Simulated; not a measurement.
# Cu(100): dipole of the cell against applied field, fitted and tested on a withheld row

System: Cu(100), 5 Cu in the cell. Cell as run: a = 2.553, b = 2.553, c = 25.220 Å, angles 90.0, 90.0, 90.0°, 5 atoms. From the study “How Cu(100) screens a field”.

Method: plane-wave DFT, r2SCAN, built-in PAW; screening of a field by a metal slab. The program's warnings: xc potential rough in thin density. The atoms are held at bulk positions with the tabulated experimental lattice constant.

The table, with one value held back:

```
applied field (V/Å)  dipole of the cell (e·Å)
               -0.2                   -0.0744
               -0.1                   -0.0372
              -0.05                   -0.0186
                  0                    0.0000
               0.05                         ?
                0.1                    0.0372
                0.2                    0.0744
                0.4                    0.1489
```

**Question.** What dipole of the cell should the row at applied field = 0.05 V/Å hold? Fit a suitable law to the other rows.

**Law.** In a weak field the induced dipole is proportional to the field, so the points should lie on a straight line whose intercept is the permanent dipole. In symbols, p = c0 + c1 F, with dipole of the cell in e·Å.

**Fit.** Least squares on 7 rows: the means are 0.05 for F and 0.0186143 for the value; the sums about the means are Sxx = 0.245 and Sxy = 0.091175. So c1 = Sxy/Sxx = 0.372143 and c0 = 0.0186143 − c1 × 0.05 = 7.1429e-6.

```
applied field (V/Å)  computed       fit  computed − fit
               -0.2   -0.0744  -0.07442         0.00002
               -0.1   -0.0372  -0.03721         0.00001
              -0.05   -0.0186  -0.01860         0.00000
                  0    0.0000   0.00001        -0.00001
                0.1    0.0372   0.03722        -0.00002
                0.2    0.0744   0.07444        -0.00004
                0.4    0.1489   0.14886         0.00004
```

The slope, 0.372 e Å²/V, is the response of the cell; times 14.40 eV Å it is a polarisability volume α of 5.36 Å³. Over the cell's area of 6.516 Å², 4πα/A = 10.3 Å, which in a slab model is d (1 − 1/ε).

**Prediction.** At applied field = 0.05 V/Å the law predicts 0.01861 e·Å. The computed value is 0.0186 e·Å, within one unit of its last digit of the prediction. The row lies between fitted rows, so this is an interpolation. The miss is of the size of the rounding of the printed values.

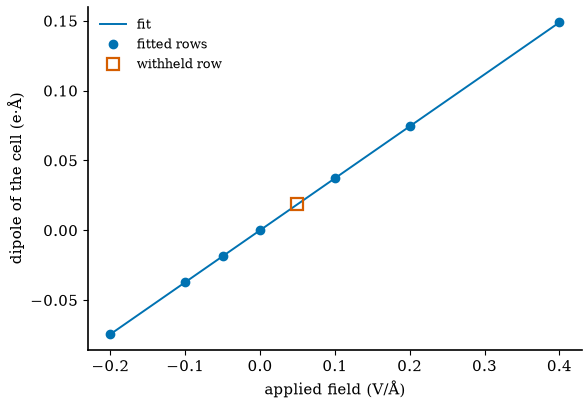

The rows, the fitted law and the withheld row.

Wall times in the study that this comes from, which may hold more runs than are used here (SCF, r2SCAN, Cu, 5 atoms, k-mesh 20×20×1, cutoff 500 eV): 8 runs, 1.8 to 2.1 min each, on 4 threads of Arm Neoverse N1, shared host.

[Logs are printed without paths, hosts, clocks, repeated set-up lines and the standing remarks that a program may print on its own settings, such as how far it seeks lower states.]

[Hosts, paths, dates, database ids (printed as entryN), source tags and the programs' standing remarks are cut or masked in the printed files.]

[Maps of the electrostatic potential energy from the program leave out the sawtooth potential of an applied field or a dipole correction, so their vacuum need not be flat; planar profiles and work functions include it.]
